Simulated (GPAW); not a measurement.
## Ti K ELNES/XANES of rock-salt (TiN)₁₋ₓ(TiC)ₓ at x = 0.25 from DFT

What does the Ti K edge look like in rock-salt (TiN)₁₋ₓ(TiC)ₓ at x = 0.25?

Program: GPAW 26.7.0. Level of theory: X-ray absorption from dipole matrix elements to empty bands, plane-wave PAW PBE. Results are calculated unless marked as measured.

### 1. The structure

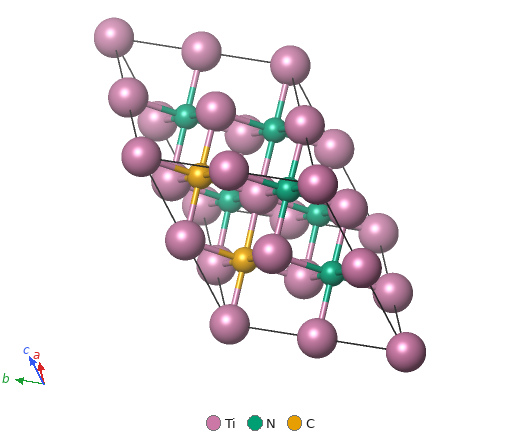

The starting structure, seen from a free direction (titanium pink, nitrogen teal, carbon orange). Bonds to atoms that aren't drawn are left out. Some periodic images of atoms are drawn too.

The cell holds 16 atoms: 8 Ti, 6 N and 2 C. Cell: a = 6.027 Å, b = 6.027 Å, c = 6.027 Å, α = 60.0°, β = 60.0°, γ = 60.0°. 16-atom rock-salt cell, 2 of 8 N sites taken by C at random, lattice constants typed for the ends and interpolated (Vegard).

### 2. Relaxation

Bond lengths around the absorber set the edge shape, so the atoms are relaxed before any spectrum.

Contents of relax.py:

```python
import numpy as np
from ase import Atoms
from ase.parallel import parprint, paropen
from gpaw import GPAW, PW, FermiDirac, Mixer, MixerDif, setup_paths
from ase.optimize import BFGS

atoms = Atoms('TiNTiNTiNTiNTiNTiNTiCTiC',
    cell=[[0, 4.262, 4.262],
     [4.262, 0, 4.262],
     [4.262, 4.262, 0]],
    scaled_positions=[[0.999301, 0.995892, 0.000615],
     [0.746627, 0.249603, 0.25051],
     [0.002342, 0.997399, 0.500271],
     [0.748667, 0.248613, 0.750539],
     [0.998377, 0.499264, 0.00119],
     [0.748964, 0.75199, 0.249063],
     [0.000527, 0.502574, 0.50257],
     [0.747855, 0.750058, 0.748907],
     [0.498349, 0.992956, 0.000457],
     [0.250578, 0.250993, 0.249072],
     [0.498071, 0.998252, 0.501032],
     [0.253261, 0.25049, 0.747415],
     [0.501593, 0.497693, 0.997055],
     [0.247482, 0.748444, 0.247973],
     [0.498457, 0.500678, 0.502185],
     [0.249991, 0.750827, 0.747882]],
    pbc=True)
atoms.calc = GPAW(legacy_gpaw=True, mode=PW(500, force_complex_dtype=True), xc='PBE', setups={},
    kpts={'size': (5, 5, 5), 'gamma': True}, occupations=FermiDirac(0.08),
    charge=0, mixer=Mixer(0.1, 5, 50), maxiter=150,
    convergence={'density': 0.0001, 'eigenstates': 1e-6}, txt='relax.txt')
steps = []
opt = BFGS(atoms, logfile='-')
opt.attach(lambda: steps.append([atoms.get_potential_energy(), float(np.linalg.norm(atoms.get_forces(), axis=1).max())]))
done = opt.run(fmax=0.05, steps=30)
out = dict(done=bool(done), steps=steps, frac=atoms.get_scaled_positions().tolist())
import json
with paropen('out.json', 'w') as f:
    json.dump(out, f)
```

The run is started by

```
> OMP_NUM_THREADS=1 mpirun -n 4 gpaw python relax.py
```

Numbers of over 12 decimals in the logs are rounded to 6 here.

Log:

```text
Input parameters:
  convergence: {density: 0.0001,
                eigenstates: 1e-06}
  kpts: {gamma: True,
         size: (5, 5, 5)}
  maxiter: 150
  mixer: {backend: pulay,
          beta: 0.1,
          method: separate,
          nmaxold: 5,
          weight: 50}
  mode: {ecut: 500.0,
         force_complex_dtype: True,
         name: pw}
  occupations: {fixmagmom: False,
                name: fermi-dirac,
[...]
Forces in eV/Ang:
[...]
14 Ti    0.00569   -0.00727   -0.01090
 15 C    -0.00163    0.00524    0.00042
Step     Time          Energy          fmax
BFGS:    0 02:47:40     -142.875839        0.516295
BFGS:    1 02:48:30     -142.893456        0.358059
BFGS:    2 02:49:35     -142.914021        0.111695
BFGS:    3 02:50:06     -142.914938        0.092049
BFGS:    4 02:50:50     -142.916514        0.059312
BFGS:    5 02:51:21     -142.916851        0.036582
[key lines of the parts left out:]
Converged after 5 iterations.
Dipole moment: (1.390089, -0.575206, 0.639583) |e|*Ang
Free energy:   -142.916851
Fermi level: 11.85618
```

It took 6.5 min on 4 MPI ranks of Intel Xeon Platinum 8488C (Sapphire Rapids), shared host; peak memory 0.46 GiB; 26 min of CPU time.

In 5 steps the energy fell by 41 meV (energies extrapolated to zero smearing) and the largest force to 0.037 eV/Å. Atom 7 (Ti; the text counts from 1, the script from 0) is among those that moved most, by 0.03 Å.

### 3. The field without a hole

A plain self-consistent run shows whether there is a gap, which decides the set-up of the core-hole run.

Contents of scf.py:

```python
import numpy as np
from ase import Atoms
from ase.parallel import parprint, paropen
from gpaw import GPAW, PW, FermiDirac, Mixer, MixerDif, setup_paths
from gpaw.test import gen
setup_paths.insert(0, '.')
gen('Ti', name='nch1s', xcname='PBE', corehole=(1, 0, 0), write_xml=True)
from gpaw.mpi import world
world.barrier()

atoms = Atoms('TiNTiNTiNTiNTiNTiNTiCTiC',
    cell=[[0, 4.262, 4.262],
     [4.262, 0, 4.262],
     [4.262, 4.262, 0]],
    scaled_positions=[[0.0012881, 0.9968247, 0.9999752],
     [0.7495638, 0.2491591, 0.2496456],
     [0.0015095, 0.9973693, 0.4996911],
     [0.7494116, 0.249181, 0.7496998],
     [0.0018266, 0.5012588, 0.9975692],
     [0.7494314, 0.7489812, 0.2498732],
     [0.0016253, 0.5014844, 0.4979617],
     [0.7494762, 0.7490644, 0.74983],
     [0.4972938, 0.9967816, 0.0014603],
     [0.2493265, 0.2490167, 0.2497952],
     [0.4970955, 0.9969814, 0.5020135],
     [0.2490766, 0.2490766, 0.7499709],
     [0.4969775, 0.5008104, 0.0002035],
     [0.2495222, 0.749212, 0.2498058],
     [0.4976315, 0.5012441, 0.4996394],
     [0.2494023, 0.7491962, 0.7497138]],
    pbc=True)
atoms.calc = calc = GPAW(legacy_gpaw=True, mode=PW(500, force_complex_dtype=True), xc='PBE', setups={0: 'nch1s'},
    kpts={'size': (4, 4, 4), 'gamma': True}, occupations=FermiDirac(0.05),
    charge=0, mixer=Mixer(0.1, 5, 50), maxiter=150,
    convergence={'density': 0.0001, 'eigenstates': 1e-6}, txt='scf.txt')
energy = atoms.get_potential_energy() + calc.get_reference_energy()
ef = calc.get_fermi_level()
out = dict(energy=energy, fermi=ef, forces=atoms.get_forces().tolist())
parprint(f'all-electron energy {energy:.4f} eV, Fermi level {ef:.4f} eV')
ev = np.array([[calc.get_eigenvalues(k, s) for k in range(len(calc.get_ibz_k_points()))] for s in range(calc.get_number_of_spins())])
out['homo'], out['lumo'], out['counts'] = ev[ev < ef].max(), ev[ev > ef].min(), sorted(set((ev < ef).sum((0, 2)).tolist()))
out['filled'] = (ev[:, 0] < ef).sum(1).tolist()
import json
with paropen('out.json', 'w') as f:
    json.dump(out, f)
```

The run is started by

```
> OMP_NUM_THREADS=1 mpirun -n 4 gpaw python scf.py
```

Log:

```text
Input parameters:
  convergence: {density: 0.0001,
                eigenstates: 1e-06}
  kpts: {gamma: True,
         size: (4, 4, 4)}
  maxiter: 150
  mixer: {backend: pulay,
          beta: 0.1,
          method: separate,
          nmaxold: 5,
          weight: 50}
  mode: {ecut: 500.0,
         force_complex_dtype: True,
         name: pw}
  occupations: {fixmagmom: False,
                name: fermi-dirac,
                width: 0.05}
  setups: {0: nch1s}
  xc: PBE

Initialize ...

[... PAW data sets ...]

Reference energy: -196737.699977  # eV

Spin-paired calculation

[... convergence settings ...]
Symmetries present (total): 1
  [... symmetry matrices ...]

64 k-points: 4 x 4 x 4 Monkhorst-Pack grid + [1/8,1/8,1/8]
36 k-points in the irreducible part of the Brillouin zone
       k-points in crystal coordinates                weights
   0:     0.00000000    0.00000000    0.00000000          1/64
   1:     0.00000000    0.00000000    0.25000000          2/64
   2:     0.00000000    0.00000000    0.50000000          1/64
   3:     0.00000000    0.25000000   -0.25000000          2/64
   4:     0.00000000    0.25000000    0.00000000          2/64
   5:     0.00000000    0.25000000    0.25000000          2/64
   6:     0.00000000    0.25000000    0.50000000          2/64
   7:     0.00000000    0.50000000    0.00000000          1/64
   8:     0.00000000    0.50000000    0.25000000          2/64
   9:     0.00000000    0.50000000    0.50000000          1/64
          ...
  35:     0.50000000    0.50000000    0.50000000          1/64

Wave functions: Plane wave expansion
  Cutoff energy: 500.000 eV
  Number of coefficients (min, max): 3839, 3972
  Pulay-stress correction: 0.000000 eV/Ang^3 (de/decut=0.000000)
  Using FFTW library
  Wavefunction extrapolation:
    Improved wavefunction reuse through dual PAW basis

Occupation numbers: Fermi-Dirac:
  width: 0.0500  # eV

Eigensolver
   Davidson(niter=2)

Densities:
  Coarse grid: 32*32*32 grid
  Fine grid: 64*64*64 grid
  Total Charge: 0.000000

Density mixing:
  Method: separate
  Backend: pulay
  Linear mixing parameter: 0.1
  old densities: 5
  Width of damping distribution: 1.1
  Damping of long wavelength oscillations: 50

[... Hamiltonian set-up ...]
Number of atoms: 16
Number of atomic orbitals: 136
Number of bands in calculation: 85
Number of valence electrons: 134
Bands to converge: occupied

... initialized

Initializing position-dependent things.

Density initialized from atomic densities
Creating initial wave functions:
  85 bands from LCAO basis set

                    N
              N    Ti
             TiN
         N    Ti   C     Ti

       Ti    C    Ti
              N    Ti
       N     Ti

Atomic positions and initial magnetic moments

Positions:
   0 Ti     8.510361    4.267384    4.253957    ( 0.0000,  0.0000,  0.0000)
   1 N      2.125906    4.258630    4.256557    ( 0.0000,  0.0000,  0.0000)
   2 Ti     6.380471    2.136117    4.257221    ( 0.0000,  0.0000,  0.0000)
   3 N      4.257230    6.389213    4.256002    ( 0.0000,  0.0000,  0.0000)
   4 Ti     6.388005    4.259425    2.144150    ( 0.0000,  0.0000,  0.0000)
   5 N      4.257117    4.259036    6.386235    ( 0.0000,  0.0000,  0.0000)
   6 Ti     4.259639    2.129240    2.144254    ( 0.0000,  0.0000,  0.0000)
[...]
13 C      4.257814    2.128136    4.256605    ( 0.0000,  0.0000,  0.0000)
  14 Ti     4.265765    4.250369    4.257208    ( 0.0000,  0.0000,  0.0000)
  15 C      6.388354    4.258233    4.256027    ( 0.0000,  0.0000,  0.0000)

Unit cell:
           periodic     x           y           z      points  spacing
  1. axis:    yes    0.000000    4.262000    4.262000    32     0.1538
  2. axis:    yes    4.262000    0.000000    4.262000    32     0.1538
  3. axis:    yes    4.262000    4.262000    0.000000    32     0.1538

  Lengths:   6.027378   6.027378   6.027378
  Angles:   60.000000  60.000000  60.000000

Effective grid spacing dv^(1/3) = 0.1678

iter:   1  -160.428904
iter:   2  -149.367628   -0.37  -0.95
iter:   3  -141.991816   +0.48  -1.07
iter:   4  -142.632711   -0.39  -1.59
iter:   5  -143.376205   -1.21  -1.59
iter:   6  -142.800724   -1.13  -1.48
iter:   7  -142.839150   -1.84  -2.43
iter:   8  -142.841750c  -2.28  -2.50
iter:   9  -142.895855c  -1.57  -2.54
iter:  10  -142.907279c  -2.12  -2.38
iter:  11  -142.881814c  -2.90  -2.31
iter:  12  -142.833822   -2.13  -2.37
iter:  13  -142.836186c  -2.78  -2.84
iter:  14  -142.837717c  -3.49  -2.92
iter:  15  -142.838646c  -2.99  -3.02
iter:  16  -142.836650c  -4.42  -3.15
iter:  17  -142.836627c  -4.96  -3.52
iter:  18  -142.836750c  -5.01  -3.59
iter:  19  -142.836680c  -5.41  -3.87
iter:  20  -142.836695c  -6.29c -4.08c

Converged after 20 iterations.

Dipole moment: (1.389790, -0.575574, 0.639472) |e|*Ang

Energy contributions relative to reference atoms: (reference = -196737.699977)

Kinetic:       +125.560048
Potential:     -131.865070
External:        +0.000000
XC:            -136.276887
Entropy (-ST):   -0.051438
Local:           -0.229067
SIC:             +0.000000
--------------------------
Free energy:   -142.862414
Extrapolated:  -142.836695

Showing only first 2 kpts
 Kpt  Band  Eigenvalues  Occupancy
  0    65     10.92360    2.00000
  0    66     11.00974    2.00000
  0    67     11.51516    1.99904
  0    68     11.51586    1.99902

  1    65     10.59143    2.00000
  1    66     10.68905    2.00000
  1    67     11.88592    1.11024
  1    68     11.88963    1.07352

Fermi level: 11.89699

No gap
No difference between direct/indirect transitions

Forces in eV/Ang:
  0 Ti   -0.03326    0.03799    0.00887
  1 N     0.00706   -0.00151   -0.01565
  2 Ti   -0.05280    0.04136   -0.00511
  3 N     0.00400    0.00561   -0.00582
  4 Ti   -0.00130   -0.01521    0.04713
  5 N     0.00393   -0.00573    0.00745
  6 Ti   -0.00683   -0.00846    0.04799
[...]
13 C    -0.00741   -0.00710   -0.01625
 14 Ti    0.04454   -0.04627   -0.00828
 15 C    -0.00118    0.00874   -0.00479
Scalar-relativistic atomic PBE calculation for Ti (Titanium, Z=22)
Core hole in 1s state (1s occupation: 2.0)
600 radial gridpoints.
|------------------------------------------------|
|------------------------------------------------|
[... the atom generator's iteration count ...]

Energy contributions:
-------------------------
Kinetic:     +860.511654
XC:           -41.917692
Potential:  -1672.060769
-------------------------
Total:       -853.466807

state      eigenvalue         ekin         rmax
-----------------------------------------------
1s^2.0 :  -178.884102   236.117456        0.046
2s^2.0 :   -19.728922    40.906723        0.269
2p^6.0 :   -16.326572    39.665249        0.220
3s^2.0 :    -2.301366     8.380954        0.869
3p^6.0 :    -1.428160     7.112963        0.902
3d^2.0 :    -0.156485     3.683416        0.981
4s^2.0 :    -0.164137     0.832643        2.921
4p^0.0 :    -0.053893     0.437167        3.813
-----------------------------------------------
(units: Bohr and Hartree)

Generating PAW setup
Kinetic energy of the core from tauc = 796.397006
Cutoffs:
rc(s)=2.400
rc(p)=2.000
rc(d)=2.000
rc(vbar)=1.800
rc(comp)=2.300
rc(nct)=2.400

Kinetic energy of the core states: 792.039849
Charge: 0.0
Core electrons: 10.0
Valence electrons: 12.0
Pseudo-core charge: 0.000001
Shape function alpha=1.890
Pseudo-electron charge 6.356241
state    eigenvalue         norm
--------------------------------
3s(2) :    -2.301366     0.296262
4s(2) :    -0.164137     0.992018
3p(6) :    -1.428160     0.433832
4p(0) :    -0.053893     0.982293
3d(2) :    -0.156485     0.588344
*d    :     0.843515
--------------------------------

Diagonalizing with gridspacing h=0.050

state   all-electron     PAW
-------------------------------
3s:      -2.301366    -2.301666
3p:      -1.428160    -1.428851
3d:      -0.156485    -0.156983
*f:                    0.063889
-------------------------------
all-electron energy -196880.5367 eV, Fermi level 11.8970 eV
```

Wall time 95 s (4 MPI ranks); peak memory 0.39 GiB; 6.3 min of CPU time.

The mesh shows no gap, so the system is treated as a metal and the core electron is put at the Fermi level (neutral cell).

### 4. Reference energy of the cell

The photon energy needs a difference of total energies, so the cell and mesh of the coming hole run are first run without a hole.

scf.py, as its differences from that of step 3:

```diff
@@ -32,3 +32,3 @@
 atoms.calc = calc = GPAW(legacy_gpaw=True, mode=PW(500, force_complex_dtype=True), xc='PBE', setups={0: 'nch1s'},
-    kpts={'size': (4, 4, 4), 'gamma': True}, occupations=FermiDirac(0.05),
+    kpts={'size': (5, 5, 5), 'gamma': True}, occupations=FermiDirac(0.1),
     charge=0, mixer=Mixer(0.1, 5, 50), maxiter=150,
```

Log:

```text
Input parameters:
  convergence: {density: 0.0001,
                eigenstates: 1e-06}
  kpts: {gamma: True,
         size: (5, 5, 5)}
  maxiter: 150
  mixer: {backend: pulay,
          beta: 0.1,
          method: separate,
          nmaxold: 5,
          weight: 50}
  mode: {ecut: 500.0,
         force_complex_dtype: True,
         name: pw}
  occupations: {fixmagmom: False,
                name: fermi-dirac,
[...]
4s(2) :    -0.164137     0.992018
3p(6) :    -1.428160     0.433832
4p(0) :    -0.053893     0.982293
3d(2) :    -0.156485     0.588344
*d    :     0.843515
--------------------------------

Diagonalizing with gridspacing h=0.050

state   all-electron     PAW
-------------------------------
3s:      -2.301366    -2.301666
3p:      -1.428160    -1.428851
3d:      -0.156485    -0.156983
*f:                    0.063889
-------------------------------
all-electron energy -196880.5550 eV, Fermi level 11.8627 eV
[key lines of the parts left out:]
Converged after 24 iterations.
Dipole moment: (1.390191, -0.575740, 0.639645) |e|*Ang
Free energy:   -142.951560
Fermi level: 11.86266
```

It took 2.9 min on 4 MPI ranks; peak memory 0.46 GiB.

Reference energy: -196880.555 eV with the cores included.

(Continued in part 2 of 3.)

[Banner, clock and machine lines of the logs are left out without a mark of their own.]

[Logs are printed without paths, hosts, clocks, repeated set-up lines and the standing remarks that a program may print on its own settings, such as how far it seeks lower states.]

[Hosts, paths, dates, database ids (printed as entryN), source tags and the programs' standing remarks are cut or masked in the printed files.]

[Lists of maxima count a maximum above −3 eV only where it reaches 4 % of the highest in the window and stands out from its surroundings by 2 % of it (1.5 % where it reaches 55 %); shoulders and weaker maxima are passed over, and of the rest the first, up to two pre-edge ones and the few strongest are named.]
